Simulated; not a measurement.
# Scatterers in a linear Li chain

Wanted: T(E), conductance and thermopower of the chain with each of a few defects.

Calculated with an electronic-structure code; DFT PBE, plane waves, PAW; relaxation of a chain's period, in the first sound run; inputs show where later runs differ.

## Step 1: Set-up

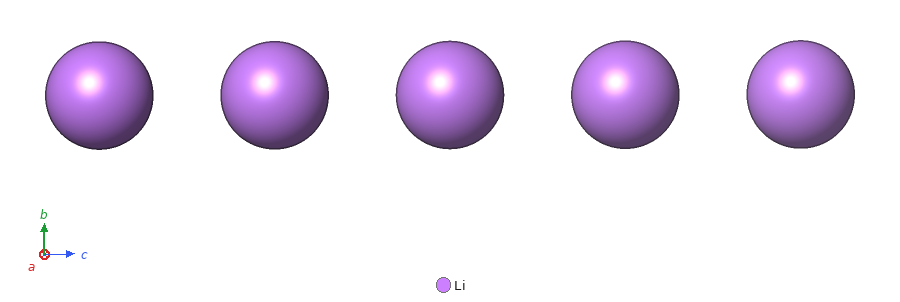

The starting structure, seen from the side, with the c axis across the page (lithium purple). 1×1×4 cells are drawn. Some periodic images of atoms are drawn too.

The cell holds 1 atom: 1 Li. Cell: a = 7.500 Å, b = 7.500 Å, c = 2.381 Å, α = 90.0°, β = 90.0°, γ = 90.0°. Vacuum lies along a and b. The structure's axis is c.

## Step 2: The relaxed wire

Band widths follow the bond lengths, so the chain is relaxed first. The atoms and the third cell vector are free; the box across stays fixed as vacuum. Moments are seeded so that a magnetic state can form if it lies lower. A Fermi-Dirac smearing is set since the result may be a metal. The pressure printed is a third of the stress's trace over the whole box, vacuum included; only the stress along the axis is relaxed.

input.yaml

```yaml
crystal:
  lattice:
    - [7.5, 0.0, 0.0]
    - [0.0, 7.5, 0.0]
    - [0.0, 0.0, 2.3808]
  atoms:
    - { symbol: Li, position: [0.5, 0.5, 0.0], spin: 0.5 }
magnetization:
  spin_polarized: true
kpoints:
  mp_grid: { grid: [1, 1, 34] }
scf:
  occupations: { method: fermi_dirac, width: 0.05 }
hamiltonian:
  xc: pbe
relax:
  cell: { fix: [a, b, alpha, beta, gamma] }
  max_steps: 60
```

Started as:

```bash
$ dft run input.yaml --threads 4 --pin off --max-ram 8192MiB --backend cpu --events-out ev --progress --plain --runs-dir out
```

Numbers of over 12 decimals in the logs are rounded to 6 here.

The program printed:

```text
Engine: dft, x86_64-unknown-linux-gnu
Pseudopotentials: kind: paw
Pseudopotential: Li, paw, valence charge 3, recommended cutoff 420 eV (normal), Li.paw
Functional definition: PBE
  parameter kappa = 0.804
  parameter beta = 0.066725
  exchange = pbe_x(kappa = kappa, mu = beta*pi^2/3)
  correlation = pbe_c(beta = beta)
Crystal: 1 atoms, lattice volume = 133.920 Å³
Basis set: ecut = 420 eV, 2599 PW (Γ), exchange–correlation on 108×108×32 points (8 copies of the dense FFT grid, shifted against one another)
Bands: 6, of which v1, the nominal top of the filled ones, is band 2 counted from 1 (1 counted from 0)
Symmetry: 16 space group operations
Space group: P4/mmm (ITA 123), of the structure as read, at distance tolerance 5.1e-5 Å
Magnetic group: BNS 123.339 (UNI 999), of the structure as read, at distance tolerance 5.1e-5 Å
k-points: 18 of 34
Non-local potential: Li, projectors of the file, l = 0: 3, l = 1: 2, l = 2: 1
PAW form: soft (Blöchl's): semilocal exchange-correlation on the pseudo side does not see the compensation charge
PAW one-centre angular grid: Li, 110 points (default); XC on 64 Gauss nodes
Initial density: superposition of atomic densities (neutral atoms: chi_scale 0, normalization atom)
Starting moments: Σ|m| = 0.5 μB on 1 of 1 site
Initial wavefunctions: pseudopotential atomic-orbital guess
Functional: x = pbe(κ = 0.804, μ = 0.219515), c = pbe(β = 0.066725)
iter 1 solved again at ethr=1.64e-3 eV; its pass at ethr=3.10e-3 eV (dr2=4.91e-2 eV) is discarded
SCF iter   1: F=—  HF=-203.292667 eV  |F-HF|=—  |Δ(HF+E_count)|=         —  Δρ=1.91e-2 (↑1.89e-2 ↓1.91e-2)  dr2=4.96e-2  dr2_m=4.38e-1  M=0.089 μB ∫|m|=0.090 μB  β_m=0.30  ethr=1.64e-3  ⟨swp⟩=1.0  Hψ=2287  notcnv=0
preconditioner: auto → LDOS  [metal: Δε(μ)=0.102 eV  Ē_g=4.738 eV  σ=0.050 eV  W_gap=0.47  n_scr=8 (ndim 8)  ℏωp=3.2 eV  f_vac=0.288  D(μ)=0.53/eV (n_scr^D=4)]
spin=Collinear: LDOS preconditioning applied to the charge; magnetization (m = ρ↑ − ρ↓) channel mixes plain (no charge-response kernel on spin).
SCF iter   2: F=—  HF=-203.390845 eV  |F-HF|=—  |Δ(HF+E_count)|=   9.82e-2  Δρ=1.36e-2 (↑1.33e-2 ↓1.36e-2)  dr2=3.29e-2  dr2_m=2.19e-1  M=0.072 μB ∫|m|=0.073 μB  β_m=0.30  ethr=1.64e-3  ⟨swp⟩=1.6  Hψ=242  notcnv=0
SCF iter   3: F=—  HF=-203.435291 eV  |F-HF|=—  |Δ(HF+E_count)|=   4.44e-2  Δρ=9.50e-3 (↑9.47e-3 ↓9.50e-3)  dr2=6.12e-4  dr2_m=1.10e-1  M=0.055 μB ∫|m|=0.056 μB  β_m=0.30  ethr=1.10e-3  ⟨swp⟩=2.6  Hψ=400  notcnv=0
SCF iter   4: F=—  HF=-203.462635 eV  |F-HF|=—  |Δ(HF+E_count)|=   2.73e-2  Δρ=6.75e-3 (↑6.71e-3 ↓6.75e-3)  dr2=3.45e-4  dr2_m=5.54e-2  M=0.043 μB ∫|m|=0.044 μB  β_m=0.30  ethr=2.04e-5  ⟨swp⟩=2.0  Hψ=422  notcnv=0
SCF iter   5: F=—  HF=-203.478002 eV  |F-HF|=—  |Δ(HF+E_count)|=   1.54e-2  Δρ=4.78e-3 (↑4.76e-3 ↓4.78e-3)  dr2=5.74e-6  dr2_m=2.79e-2  M=0.032 μB ∫|m|=0.033 μB  β_m=0.30  ethr=1.15e-5  ⟨swp⟩=2.0  Hψ=432  notcnv=0
SCF iter   6: F=—  HF=-203.485010 eV  |F-HF|=—  |Δ(HF+E_count)|=   7.01e-3  Δρ=3.39e-3 (↑3.38e-3 ↓3.39e-3)  dr2=2.45e-6  dr2_m=1.41e-2  M=0.025 μB ∫|m|=0.026 μB  β_m=0.30  ethr=1.91e-7  ⟨swp⟩=2.0  Hψ=274  notcnv=0
SCF iter   7: F=—  HF=-203.488688 eV  |F-HF|=—  |Δ(HF+E_count)|=   3.68e-3  Δρ=2.41e-3 (↑2.41e-3 ↓2.41e-3)  dr2=3.24e-7  dr2_m=7.11e-3  M=0.019 μB ∫|m|=0.020 μB  β_m=0.30  ethr=8.16e-8  ⟨swp⟩=2.0  Hψ=383  notcnv=0
Mixer restart at iter 7: flushing history
spin-set hold released at iteration 7 (site moments contracting): the magnetisation degrees of freedom join the quasi-Newton model from the next iteration; the mixer history was flushed
SCF iter   8: F=—  HF=-203.490617 eV  |F-HF|=—  |Δ(HF+E_count)|=   1.93e-3  Δρ=1.71e-3 (↑1.71e-3 ↓1.71e-3)  dr2=1.23e-7  dr2_m=3.60e-3  M=0.015 μB ∫|m|=0.016 μB  β_m=0.65  ethr=1.08e-8  ⟨swp⟩=2.1  Hψ=276  notcnv=0
SCF iter   9: F=—  HF=-203.492852 eV  |F-HF|=—  |Δ(HF+E_count)|=   2.24e-3  Δρ=6.05e-5 (↑6.05e-5 ↓5.97e-5)  dr2=6.62e-9  dr2_m=4.43e-6  M=0.003 μB ∫|m|=0.004 μB  β_m=0.82  ethr=4.11e-9  ⟨swp⟩=3.0  Hψ=331  notcnv=0
SCF iter  10: F=—  HF=-203.492895 eV  |F-HF|=—  |Δ(HF+E_count)|=   4.27e-5  Δρ=2.87e-5 (↑2.87e-5 ↓2.80e-5)  dr2=4.14e-9  dr2_m=9.87e-7  M=0.002 μB ∫|m|=0.002 μB  β_m=0.91  ethr=2.21e-10  ⟨swp⟩=4.5  Hψ=512  notcnv=0
SCF iter  11: F=—  HF=-203.492904 eV  |F-HF|=—  |Δ(HF+E_count)|=   8.69e-6  Δρ=4.21e-6 (↑4.21e-6 ↓4.15e-6)  dr2=6.97e-11  dr2_m=2.14e-8  M=0.000 μB ∫|m|=0.000 μB  β_m=0.96  ethr=1.38e-10  ⟨swp⟩=4.2  Hψ=486  notcnv=0
SCF iter  12: F=—  HF=-203.492904 eV  |F-HF|=—  |Δ(HF+E_count)|=   1.93e-7  Δρ=1.18e-7 (↑1.18e-7 ↓1.14e-7)  dr2=9.73e-13  dr2_m=1.60e-11  M=-0.000 μB ∫|m|=0.000 μB  β_m=0.98  ethr=2.32e-12  ⟨swp⟩=3.5  Hψ=455  notcnv=0
SCF iter  13: F=-203.492904 eV  HF=-203.492904 eV  |F-HF|=9.07e-12  |Δ(HF+E_count)|=  3.19e-10  Δρ=2.02e-8 (↑2.02e-8 ↓2.01e-8)  dr2=2.59e-13  dr2_m=4.73e-13  M=-0.000 μB ∫|m|=0.000 μB  ethr=1.00e-12  ⟨swp⟩=2.1  Hψ=380  notcnv=0
WARN: the starting moments were not kept: the SCF closed with an absolute magnetisation of 8.6e-7 μB, where they sum to 0.5 μB in size (1 site). That is at most 0.1 of that sum. Measured as dr2_m measures the in/out step, that magnetisation stands 6.0e-14 eV from none, at or under the dr2_threshold of 1.0e-7 eV: it is no larger than a step whose dr2_m would equal this threshold. The system may hold no moment; this SC [...]
SCF 1 converged in 13 iterations: F = -203.492904 eV  dr2 = 2.59e-13
  greatest PAW one-centre occupation: 1.000 electrons in one spin orbital (limit 2), on the Li atom at site 0 (counted from 0), in its partial waves of l = 0
relax step   1: F+E_penalty+E_count = -203.49290404 eV  Δ(F+E_penalty+E_count) = +0.000e0 eV  max|allowed force component| = 0.000e0 eV/Å  Δτ_max = 0.0000 Å  P = +0.635 GPa  Ω = 133.920 Å³  fix = [a, b, alpha, beta, gamma]  reactions: a -0.333, b -0.333 GPa  (13 SCF iters, dr2 threshold 1.00e-7 eV, accepted)
Crystal: 1 atoms, lattice volume = 140.449 Å³
Basis set: ecut = 420 eV, 2745 PW (Γ), exchange–correlation on 108×108×32 points (8 copies of the dense FFT grid, shifted against one another)
Initial density: handed on by an earlier stage of this run
Starting moments: Σ|m| = 0.5 μB on 1 of 1 site; this step starts from the density that it was given
Initial wavefunctions: those handed on with the density
iter 1 solved again at ethr=1.34e-5 eV; its pass at ethr=3.10e-3 eV (dr2=4.02e-4 eV) is discarded
SCF iter   1: F=—  HF=-203.580473 eV  |F-HF|=—  |Δ(HF+E_count)|=         —  Δρ=8.17e-4 (↑7.93e-4 ↓8.17e-4)  dr2=4.02e-4  dr2_m=8.09e-4  M=-0.005 μB ∫|m|=0.006 μB  β_m=0.30  ethr=1.34e-5  ⟨swp⟩=1.1  Hψ=2230  notcnv=0
[...]
relax step   8: F+E_penalty+E_count = -203.72459523 eV  Δ(F+E_penalty+E_count) = -2.506e-5 eV  max|allowed force component| = 0.000e0 eV/Å  Δτ_max = 0.0000 Å  P = -0.207 GPa  Ω = 169.392 Å³  energy of the carried Pulay correction = -2.010e-5 eV  fix = [a, b, alpha, beta, gamma]  reactions: a -0.310, b -0.310 GPa  (7 SCF iters, accepted)
Basis set: ecut = 420 eV, 3323 PW (Γ), exchange–correlation on 108×108×48 points (8 copies of the dense FFT grid, shifted against one another)
Initial wavefunctions: pseudopotential atomic-orbital guess (no wavefunctions were taken with the density)
iter 1 solved again at ethr=1.13e-6 eV; its pass at ethr=3.10e-3 eV (dr2=3.39e-5 eV) is discarded
SCF iter   1: F=—  HF=-203.721513 eV  |F-HF|=—  |Δ(HF+E_count)|=         —  Δρ=1.36e-4 (↑1.36e-4 ↓1.36e-4)  dr2=2.62e-5  dr2_m=1.60e-13  M=-0.000 μB ∫|m|=0.000 μB  β_m=0.30  ethr=1.13e-6  ⟨swp⟩=2.7  Hψ=2404  notcnv=0
preconditioner: auto → none  [insulator: Δε(μ)=0.171 eV  Ē_g=3.901 eV  σ=0.050 eV  W_gap=0.69  n_scr=8 (ndim 8)  ℏωp=2.9 eV  f_vac=0.292  D(μ)=0.64/eV (n_scr^D=0)  ε∞_Penn≈1.5]
SCF iter   2: F=—  HF=-203.723461 eV  |F-HF|=—  |Δ(HF+E_count)|=   1.95e-3  Δρ=9.48e-5 (↑9.48e-5 ↓9.48e-5)  dr2=3.46e-6  dr2_m=1.18e-13  M=-0.000 μB ∫|m|=0.000 μB  β_m=0.38  ethr=8.73e-7  ⟨swp⟩=1.9  Hψ=320  notcnv=0
SCF iter   3: F=—  HF=-203.725370 eV  |F-HF|=—  |Δ(HF+E_count)|=   1.91e-3  Δρ=4.72e-5 (↑4.72e-5 ↓4.72e-5)  dr2=2.67e-6  dr2_m=6.87e-14  M=-0.000 μB ∫|m|=0.000 μB  β_m=0.69  ethr=1.15e-7  ⟨swp⟩=3.0  Hψ=406  notcnv=0
SCF iter   4: F=—  HF=-203.726276 eV  |F-HF|=—  |Δ(HF+E_count)|=   9.06e-4  Δρ=1.53e-5 (↑1.53e-5 ↓1.53e-5)  dr2=7.57e-7  dr2_m=2.19e-14  M=-0.000 μB ∫|m|=0.000 μB  β_m=0.82  ethr=8.91e-8  ⟨swp⟩=2.9  Hψ=388  notcnv=0
SCF iter   5: F=—  HF=-203.726429 eV  |F-HF|=—  |Δ(HF+E_count)|=   1.53e-4  Δρ=2.51e-6 (↑2.51e-6 ↓2.51e-6)  dr2=1.16e-8  dr2_m=5.03e-15  M=-0.000 μB ∫|m|=0.000 μB  β_m=0.91  ethr=2.52e-8  ⟨swp⟩=2.1  Hψ=332  notcnv=0
SCF iter   6: F=—  HF=-203.726435 eV  |F-HF|=—  |Δ(HF+E_count)|=   5.31e-6  Δρ=3.35e-7 (↑3.35e-7 ↓3.35e-7)  dr2=1.35e-9  dr2_m=1.61e-15  M=-0.000 μB ∫|m|=0.000 μB  β_m=0.95  ethr=3.87e-10  ⟨swp⟩=2.7  Hψ=276  notcnv=0
SCF iter   7: F=—  HF=-203.726435 eV  |F-HF|=—  |Δ(HF+E_count)|=   9.18e-8  Δρ=3.96e-8 (↑3.94e-8 ↓3.96e-8)  dr2=3.60e-11  dr2_m=1.03e-16  M=-0.000 μB ∫|m|=0.000 μB  β_m=0.95  ethr=4.51e-11  ⟨swp⟩=2.2  Hψ=260  notcnv=0
SCF iter   8: F=—  HF=-203.726506 eV  |F-HF|=—  |Δ(HF+E_count)|=   7.08e-5  Δρ=4.76e-7 (↑4.76e-7 ↓4.76e-7)  dr2=4.14e-9  dr2_m=3.79e-17  M=-0.000 μB ∫|m|=0.000 μB  β_m=0.95  ethr=1.00e-12  ⟨swp⟩=6.7  Hψ=624  notcnv=0
SCF iter   9: F=—  HF=-203.726506 eV  |F-HF|=—  |Δ(HF+E_count)|=  8.75e-11  Δρ=4.75e-7 (↑4.75e-7 ↓4.75e-7)  dr2=4.12e-9  dr2_m=3.59e-17  M=-0.000 μB ∫|m|=0.000 μB  β_m=0.76  ethr=1.20e-12  ⟨swp⟩=1.5  Hψ=234  notcnv=0
SCF iter  10: F=—  HF=-203.726506 eV  |F-HF|=—  |Δ(HF+E_count)|=   4.06e-9  Δρ=4.81e-7 (↑4.80e-7 ↓4.81e-7)  dr2=4.09e-9  dr2_m=1.35e-17  M=-0.000 μB ∫|m|=0.000 μB  β_m=0.88  ethr=1.20e-12  ⟨swp⟩=1.6  Hψ=236  notcnv=0
SCF iter  11: F=—  HF=-203.726506 eV  |F-HF|=—  |Δ(HF+E_count)|=   1.27e-8  Δρ=5.04e-7 (↑5.04e-7 ↓5.04e-7)  dr2=4.36e-9  dr2_m=2.78e-19  M=0.000 μB ∫|m|=0.000 μB  β_m=0.58  ethr=1.20e-12  ⟨swp⟩=1.7  Hψ=240  notcnv=0
SCF iter  12: F=—  HF=-203.726506 eV  |F-HF|=—  |Δ(HF+E_count)|=   2.20e-8  Δρ=4.60e-7 (↑4.60e-7 ↓4.60e-7)  dr2=3.71e-9  dr2_m=2.40e-17  M=-0.000 μB ∫|m|=0.000 μB  β_m=0.49  ethr=1.20e-12  ⟨swp⟩=1.7  Hψ=240  notcnv=0
SCF iter  13: F=—  HF=-203.726506 eV  |F-HF|=—  |Δ(HF+E_count)|=   2.96e-8  Δρ=3.87e-7 (↑3.86e-7 ↓3.87e-7)  dr2=2.64e-9  dr2_m=1.15e-16  M=-0.000 μB ∫|m|=0.000 μB  β_m=0.34  ethr=1.20e-12  ⟨swp⟩=2.2  Hψ=260  notcnv=0
SCF iter  14: F=—  HF=-203.726506 eV  |F-HF|=—  |Δ(HF+E_count)|=   6.78e-8  Δρ=6.26e-8 (↑6.16e-8 ↓6.26e-8)  dr2=6.79e-11  dr2_m=1.04e-15  M=-0.000 μB ∫|m|=0.000 μB  β_m=0.67  ethr=1.20e-12  ⟨swp⟩=2.6  Hψ=298  notcnv=0
SCF iter  15: F=—  HF=-203.726506 eV  |F-HF|=—  |Δ(HF+E_count)|=  1.44e-11  Δρ=3.91e-8 (↑3.83e-8 ↓3.91e-8)  dr2=2.68e-11  dr2_m=5.33e-16  M=-0.000 μB ∫|m|=0.000 μB  β_m=0.84  ethr=1.20e-12  ⟨swp⟩=1.7  Hψ=240  notcnv=0
SCF iter  16: F=-203.726506 eV  HF=-203.726506 eV  |F-HF|=1.99e-13  |Δ(HF+E_count)|=  4.90e-10  Δρ=7.34e-10 (↑6.63e-10 ↓7.34e-10)  dr2=4.84e-15  dr2_m=1.05e-16  M=-0.000 μB ∫|m|=0.000 μB  ethr=1.00e-12  ⟨swp⟩=3.1  Hψ=673  notcnv=0
the starting moments were not kept: the SCF closed with an absolute magnetisation of 3.6e-8 μB, where they sum to 0.5 μB in size (1 site). That is at most 0.1 of that sum. Measured as dr2_m measures the in/out step, that magnetisation stands 1.0e-16 eV from none, at or under the dr2_threshold of 1.0e-11 eV: it is no larger than a step whose dr2_m would equal this threshold.
SCF 9 converged in 16 iterations: F = -203.726506 eV  dr2 = 4.84e-15
relax step   9: F+E_penalty+E_count = -203.72650565 eV  Δ(F+E_penalty+E_count) = -1.910e-3 eV  max|allowed force component| = 0.000e0 eV/Å  Δτ_max = 0.0000 Å  P = -0.192 GPa  Ω = 169.392 Å³  fix = [a, b, alpha, beta, gamma]  reactions: a -0.307, b -0.307 GPa  stress off target by 3.83e-2 GPa on what of the cell is left free  SCF on the basis re-selected at this cell (its energy is not comparable with the rows above)  (16 SCF iters)
basis re-selected at this cell: Δ(F+E_penalty+E_count) = -1.910e-3 eV, ΔP = +0.015 GPa vs the last step (what re-selecting the basis moved, of the pressure what is left beyond the Pulay correction that the steps carried, after the strain that the cell walked since its last selection, with what the two solves' SCF thresholds leave and, on support functions, any second-order correction that the steps lacked; it is no measure of the basis error at this ecutwfc). The dense FFT grid was sized anew with the basis: this SCF ran on 54×54×24 points, the steps before it on 54×54×16, so part of this shift can come from that change (see relax.cell in the input reference). [rest of the remark cut]
SCF converged after 16 iterations
Magnetization: -0.0000 μB (1.5000 up, 1.5000 down)
Absolute magnetization: 0.0000 μB (∫|ρ↑−ρ↓|)
Spin contamination: 0.0000 ħ² per cell (⟨S²⟩ above its minimum at these occupations)
Per-site moments (μB) at R_I (Å): [(-1.2559579337875073e-8, 1.242209)]
Free energy (F): -203.726506 eV
Harris-Foulkes:  -203.726506 eV  (|F-HF|=1.99e-13)
Internal energy: -203.720980 eV  (E = F + TS)
E sigma→0 (E₀):  -203.723743 eV
Entropy (-TS):   -0.005525 eV (-5.525 meV/atom)
Fermi energy:    -2.792256 eV
--- Per-component energies (eV) ---
  E_band       = -104.869583
  E_kinetic    = 19.477036
  E_local      = -208.974323  (includes V_loc(G=0)·N_el)
  E_nonlocal   = -33.299719
  E_hartree    = 70.704939
  E_xc         = -8.558178
  E_vxc        = -10.964644  (∫ρ·V_xc dr)
  E_paw        = -20.951907  (= ΣΔE_a)
  E_vpaw       = -12.517820  (= ΣTr[D̂ρ^β])
  E_aug_tail   = 0.000010  (compensation charges beyond the density's cutoff)
  E_ewald      = -22.118839
  E_smearing   = -0.005525  (= −TS)
  E_closure    = -0.000000  (closes the sum)
  Σ components = -203.726506   (vs F -203.726506, Δ=0.00e0)
--- Forces (eV/Å), atoms counted from 1 ---
  atom   1  Li     0.00000000    -0.00000000     0.00000000
  max |Σ_I F_I| component: 7.89e-30 eV/Å
--- Stress (GPa, compression-positive) ---
       -0.306692       0.000000       0.000000
        0.000000      -0.306692       0.000000
        0.000000       0.000000       0.038293
  P = ⅓ Tr σ = -0.1917 GPa (-1.917 kbar)
--- Relaxed structure (8 steps of the walk, 8 accepted, 1 SCFs on fresh bases) ---
  F+E_penalty+E_count = -203.72650565 eV   max|allowed force component| = 0.000e0 eV/Å   (the final SCF, on the basis selected at the relaxed cell)
  cell:  # Å, volume = 169.3921 Å³
    - [7.5, 0.0, 0.0]
    - [0.0, 7.5, 0.0]
    - [0.0, 0.0, 3.011415]
  atoms:
    - { symbol: Li, position: [0.5, 0.5, 0.0] }
```

Wall time 6.4 s (4 threads of Intel Xeon Platinum 8488C (Sapphire Rapids), shared host); peak memory 0.45 GiB.

Step by step:

| step | energy less that of the first step (eV) | largest force component (eV/Å) | pressure (GPa) | volume (Å³) |
| --- | --- | --- | --- | --- |
| 1 | 0.0000 | 0.0000 | 0.64 | 133.92 |
| 2 | -0.0896 | 0.0000 | 0.40 | 140.45 |
| 3 | -0.1525 | 0.0000 | 0.21 | 146.94 |
| 4 | -0.1946 | 0.0000 | 0.06 | 153.46 |
| 5 | -0.2201 | 0.0000 | -0.07 | 160.16 |
| 6 | -0.2309 | 0.0000 | -0.17 | 166.86 |
| 7 | -0.2317 | 0.0000 | -0.20 | 168.96 |
| 8 | -0.2317 | 0.0000 | -0.21 | 169.39 |
| 9* | -0.2336 | 0.0000 | -0.19 | 169.39 |

Relaxation steps marked * repeat the geometry before them on a plane-wave basis chosen anew for their cell, so energy and pressure can jump there.

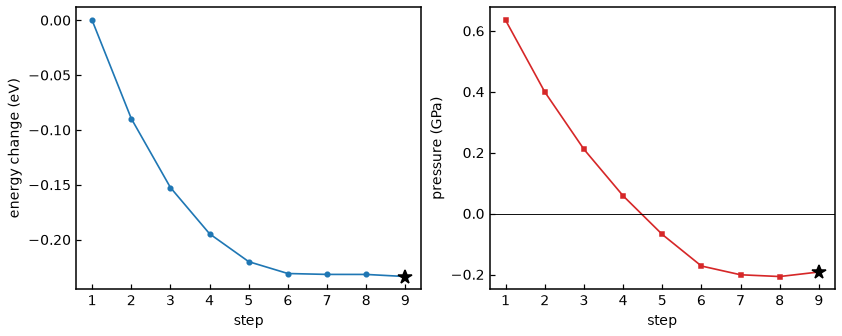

Energy and pressure along the relaxation. Stars mark steps on a basis chosen anew.

| cell as run | before | after | change |
| --- | --- | --- | --- |
| c (Å) | 2.381 | 3.011 | +26.5 % |

The relaxed structure:

```xyz
1
Lattice="7.5000 0.0000 0.0000 0.0000 7.5000 0.0000 0.0000 0.0000 3.0114" Properties=species:S:1:pos:R:3
Li    3.7500    3.7500    0.0000
```

This step gave:

```
energy at zero smearing    : -203.7237 eV
cell length along the wire : 3.011 Å
```

The cell's length comes to 3.011 Å with no moment. That is +26 % against the start, more than a small adjustment.

The cell grew by 26.5 % in its periodic edges.

[end of part 1 of 6]

[Logs are printed without paths, hosts, clocks, repeated set-up lines and the standing remarks that a program may print on its own settings, such as how far it seeks lower states.]

[Hosts, paths, dates, database ids (printed as entryN), source tags and the programs' standing remarks are cut or masked in the printed files.]
